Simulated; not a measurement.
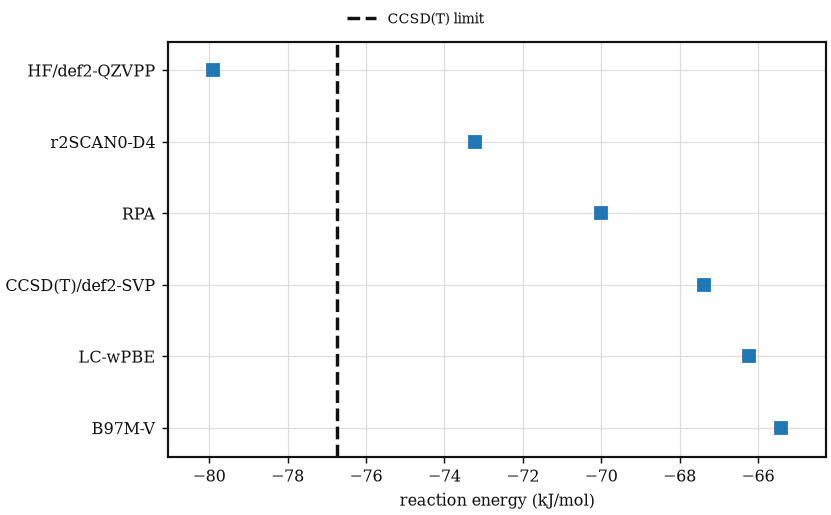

Electronic reaction energy of C₂H₉FSi₂ (C[SiH2][SiH](C)F) + CH₄Se (C[SeH]) → C₂H₈SeSi (C[SiH2][Se]C) + CH₅FSi (C[SiH2]F) (SMILES in brackets) at several levels (functionals in def2-TZVPP unless a basis is named), isolated molecules at PBE0-D4 triple-zeta geometries, minima by their frequencies, no zero-point or thermal terms. The line is frozen-core CCSD(T) at the basis limit (MP2 extrapolated from triple and quadruple zeta, plus CCSD(T) less MP2 in a smaller set). RPA holds a correlation term that converges slowly with the basis, so part of the distance to the limit is basis error. No dispersion term is added to LC-wPBE. The distance of CCSD(T)/def2-SVP to the limit includes basis error.

Question: What do zero-point energy and temperature add?

Answer: Zero-point change 3.3 kJ/mol; at 298.15 K and 1 bar the CCSD(T) limit plus thermal terms gives an enthalpy of reaction of −74.8 and a free energy of −73.1 kJ/mol (harmonic PBE0-D4 modes, ideal gas).

Question: What range do the values span, the line included?

Answer: From −79.9 kJ/mol (HF/def2-QZVPP) to −65.4 kJ/mol (B97M-V).

Known limits of this run: no scalar relativity up to krypton; outer-core shells are correlated without core-valence functions, which makes the correlated values less sure; one conformer of each flexible molecule.
